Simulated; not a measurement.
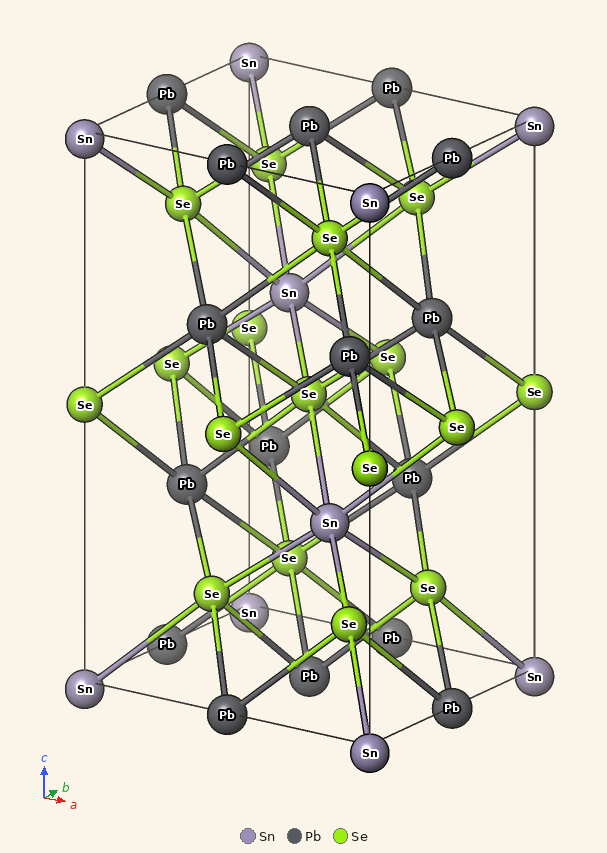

The crystal in a ball-and-stick representation, seen slightly off an axis. The parallelepiped is the conventional unit cell.

SnPb₃Se₄, space group R3m (No. 160), a = 8.763 Å, b = 8.763 Å, c = 10.767 Å, α = 90.00°, β = 90.00°, γ = 120.00°. The cell started as a structure type filled with these elements by a generator (whether the compound takes this form wasn't checked). Earlier steps of the study, as a rule a relaxation of our own, may have changed the cell and positions, so they can lie some per cent off the listed ones. A calculation with the program used it as input.

This one geometry was computed with an electronic-structure code (DFT, plane waves, PAW) at three levels of theory: PBEsol, r2SCAN and PBE.

Question: Which level gives the highest pressure at this volume, and what does that say about its equilibrium volume?

Answer: Highest: PBE (0.0 GPa), which points to the largest equilibrium volume. Lowest, with the smallest volume: PBEsol (-2.7 GPa). Levels within 0.5 GPa of each other can't be told apart.

Question: How does the band gap change with the level of theory?

Answer: PBE: a gap of 0.03 eV, direct; PBEsol: a gap of 0.03 eV, indirect; r2SCAN: a gap of 0.05 eV, direct.

Question: Collect the results in a table.

Answer:
| level | cutoff (eV) | k-mesh of the run's cell | gap (eV) | pressure (GPa) |
| --- | --- | --- | --- | --- |
| PBEsol | 420 | 6×6×6 | 0.03 | -2.7 |
| r2SCAN | 500 | 6×6×6 | 0.05 | -1.0 |
| PBE | 420 | 6×6×6 | 0.03 | 0.0 |

Gaps are taken on the k-mesh, the band path or extra points of each run.

Wall-clock times with 8 atoms in the input: PBEsol single point, 29 s; PBE single point, 29 s; r2SCAN single point, 48 s. They ran on 4 threads of AMD EPYC 9R45 (Zen 5). Launch command: `dft run input.yaml --threads 4 --pin off --max-ram 8192MiB --backend cpu --events-out ev --progress --plain --runs-dir out`. This isn't a like-for-like benchmark. The hosts were shared, and the program was a development build.
